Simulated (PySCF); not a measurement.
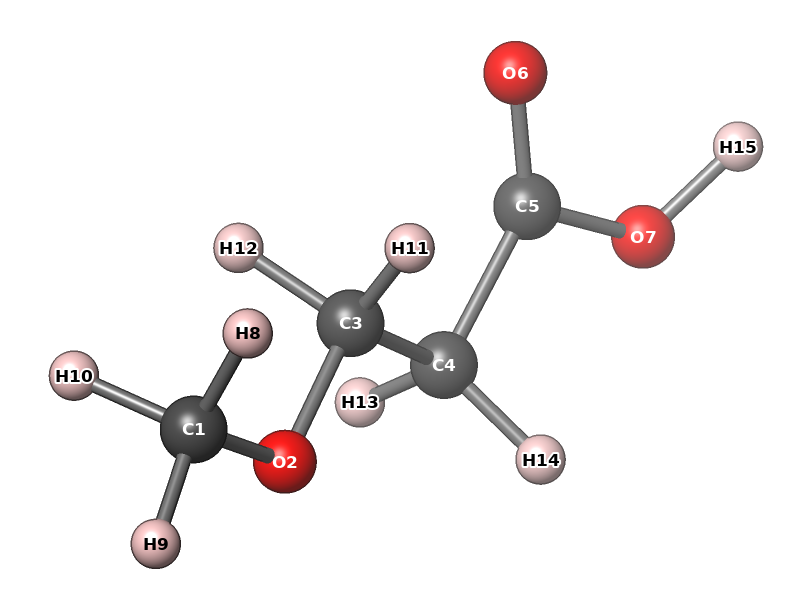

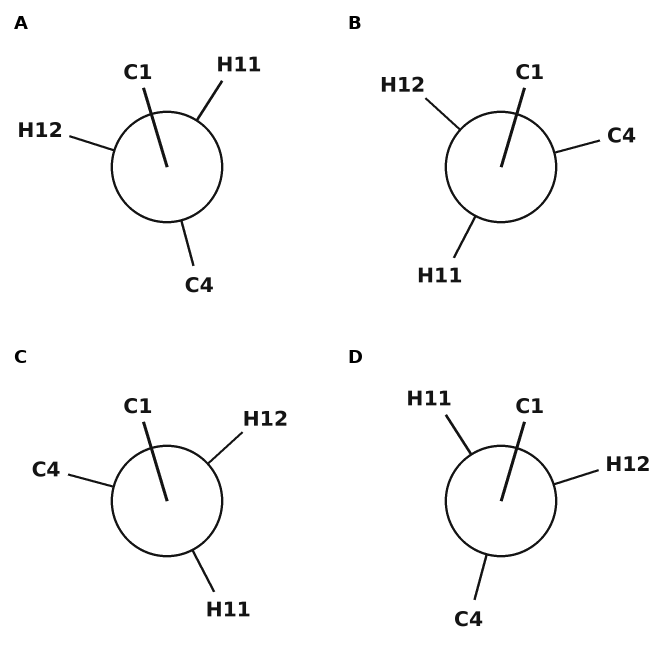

Depth is shown by fading: the farther an atom, the more it takes the colour of the background. Bonds that would overlap in a projection are set slightly apart. Geometry: a distorted geometry made from a computed GFN2-xTB structure, not a minimum.

Which Newman projection shows the view along O2–C3, with O2 in front?

Answer. A. The torsion angle C1–O2–C3–C4 is −179°, antiperiplanar (anti).

Cost: the PBE0/pcSseg-1 NMR shielding run behind this (15 atoms in its input) took 18 s on one thread (processor not recorded).
